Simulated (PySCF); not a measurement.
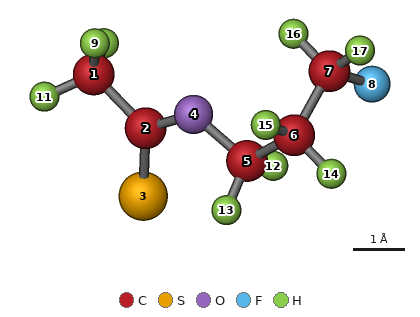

*The structure (ball-and-stick view, seen at a tilt; atoms are numbered from 1 in the order of the input).*

Bond lengths as drawn: C–C 1.49 to 1.52 Å, C–F 1.37 Å, C–H 1.09 to 1.10 Å, C–O 1.32 to 1.42 Å and C–S 1.63 Å.

## C5H9FOS: excited-state calculation

- system: C5H9FOS, SMILES CC(=S)OCCCF
- method: TDDFT PBE0/def2-SVPD, vertical, gas phase, core orbitals frozen in the response (PySCF 2.14.0)

The geometry comes from this level: GFN2-xTB.

What the program printed:
```
coarse grid: 14808 points
cycle   1  E = -768.0988569921  dE =  9.356e-01  |g| = 6.305e-01  |ddm| = 6.023e+00
cycle   2  E = -768.0076875545  dE =  9.117e-02  |g| = 9.319e-01  |ddm| = 1.962e+00
cycle   3  E = -768.1806897192  dE = -1.730e-01  |g| = 1.294e-01  |ddm| = 1.335e+00
cycle   4  E = -768.1841107901  dE = -3.421e-03  |g| = 6.520e-02  |ddm| = 2.976e-01
cycle   5  E = -768.1851118065  dE = -1.001e-03  |g| = 2.189e-02  |ddm| = 1.139e-01
cycle   6  E = -768.1852191039  dE = -1.073e-04  |g| = 4.496e-03  |ddm| = 3.704e-02
cycle   7  E = -768.1852228068  dE = -3.703e-06  |g| = 1.696e-03  |ddm| = 6.635e-03
final grid: 138952 points
cycle   8  E = -768.2794709651  dE = -3.525e-05  |g| = 1.272e-02  |ddm| = 1.211e-01
cycle   9  E = -768.2794260114  dE =  4.495e-05  |g| = 1.910e-02  |ddm| = 4.051e-02
cycle  10  E = -768.2795056844  dE = -7.967e-05  |g| = 2.022e-03  |ddm| = 2.583e-02
cycle  11  E = -768.2795066923  dE = -1.008e-06  |g| = 4.250e-04  |ddm| = 4.060e-03
cycle  12  E = -768.2795067205  dE = -2.814e-08  |g| = 2.321e-04  |ddm| = 8.197e-04
cycle  13  E = -768.2795067336  dE = -1.313e-08  |g| = 4.511e-05  |ddm| = 3.652e-04
cycle  14  E = -768.2795067341  dE = -4.754e-10  |g| = 1.620e-05  |ddm| = 9.115e-05
```

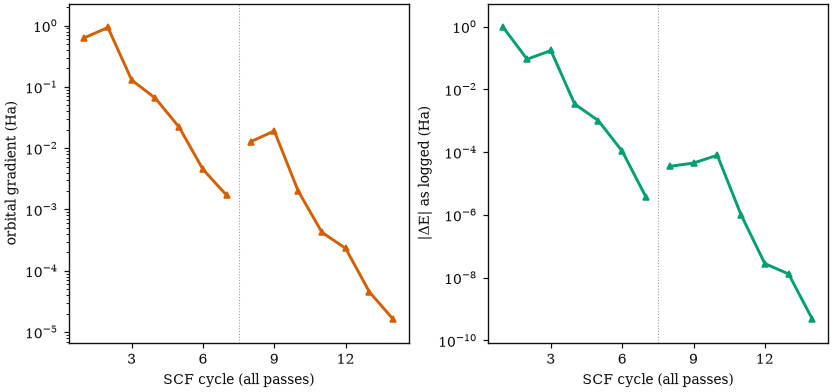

*Convergence of the self-consistent field: orbital gradient and size of the energy change against the SCF cycle. The dotted line marks the change from a coarse to the final integration grid.*

The first 7 cycles use a coarse grid, the final grid takes over at cycle 8, and the field converges after 14 cycles in all.

```
converged SCF energy = -768.2795067341

Static polarisability (au): isotropic 88.181, principal 70.014 89.114 105.413

Singlet excitations
state   eV       nm        f      main configurations
  1   3.4074    363.9   0.00013   H->L 1.00
  2   5.7053    217.3   0.17575   H-1->L 0.92
  3   6.0163    206.1   0.05736   H->L+1 0.88
  4   6.5523    189.2   0.00834   H->L+2 0.63, H->L+3 0.21, H->L+5 0.12
  5   6.6554    186.3   0.00142   H-4->L 0.45, H-2->L 0.30, H-3->L 0.19
  6   6.7934    182.5   0.02397   H->L+3 0.40, H->L+2 0.27, H->L+5 0.18

Triplet excitations (Tamm-Dancoff, eV): 3.0194 3.5671
```

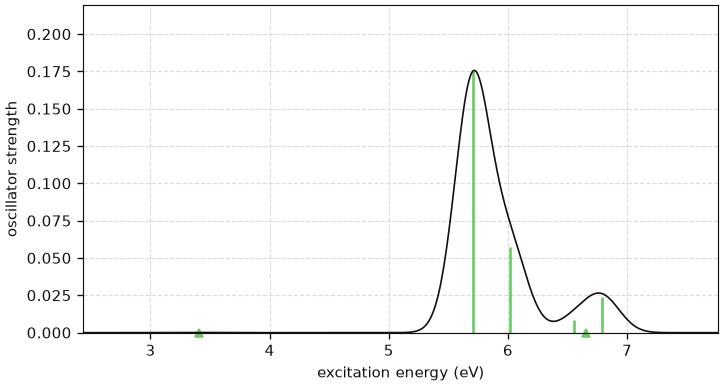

*Computed excitations as sticks (degenerate states added up, dark ones marked on the axis), with a Gaussian envelope of 0.35 eV full width at half maximum, scaled to the tallest.*

Of the 6 states the lowest lies at 3.41 eV (f = 0.000); the strongest line is at 5.71 eV, or 217 nm (f = 0.176).

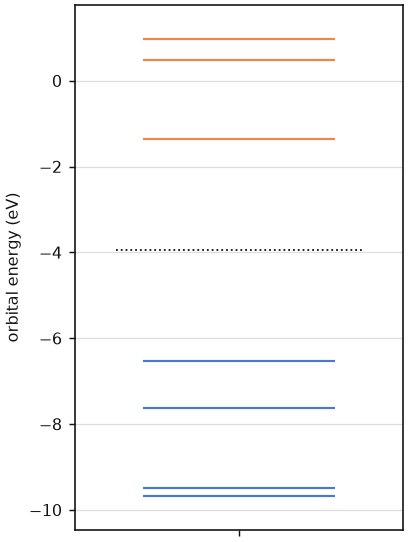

*Orbital energies near the frontier; the dotted line parts filled from empty levels, and levels within 0.02 eV of each other stand side by side.*

Highest filled −6.54 eV, lowest empty −1.36 eV, 5.18 eV apart.

The run was set up as follows.

Input file:
```
{"job": {"kind": "uv", "xc": "PBE0", "basis": "def2-SVPD", "nstates": 6, "ntriplets": 2}, "charge": 0, "multiplicity": 1}
C     -2.700730     0.723833    -0.710603
C     -1.806070    -0.320027    -0.124930
S     -2.288030    -1.854739     0.138342
O     -0.589750     0.129992     0.140718
C      0.367553    -0.783380     0.663238
C      1.662596    -0.025463     0.924217
C      2.303490     0.448035    -0.373509
F      2.725451    -0.629114    -1.114134
H     -2.319424     1.717440    -0.487747
H     -2.739692     0.595673    -1.792625
H     -3.709566     0.607916    -0.324397
H      0.526712    -1.591780    -0.060251
H     -0.025711    -1.224836     1.586630
H      2.354039    -0.685746     1.448163
H      1.457497     0.844587     1.548212
H      1.586511     0.996687    -0.991384
H      3.188126     1.062954    -0.180925
```

The first line tells a small driver script what to run in PySCF; the rest is the geometry in Å.

Run as:
```bash
OMP_NUM_THREADS=1 python <driver script> task.json out
```

Summary:

```json
{"quantity": "outcome", "value": "converged"}
{"quantity": "total energy", "value": "−768.279507 hartree"}
{"quantity": "HOMO", "value": "−6.54 eV"}
{"quantity": "LUMO", "value": "−1.36 eV"}
{"quantity": "dipole moment", "value": "3.37 D"}
{"quantity": "mean polarisability", "value": "88.18 a.u."}
{"quantity": "lowest singlet excitation", "value": "3.41 eV"}
{"quantity": "hardware", "value": "1 CPU thread, shared host"}
{"quantity": "wall time", "value": "56 s"}
{"quantity": "peak memory", "value": "0.94 GiB"}
```

Hardware used: one thread of Arm Neoverse V1. The machine was shared with other jobs.
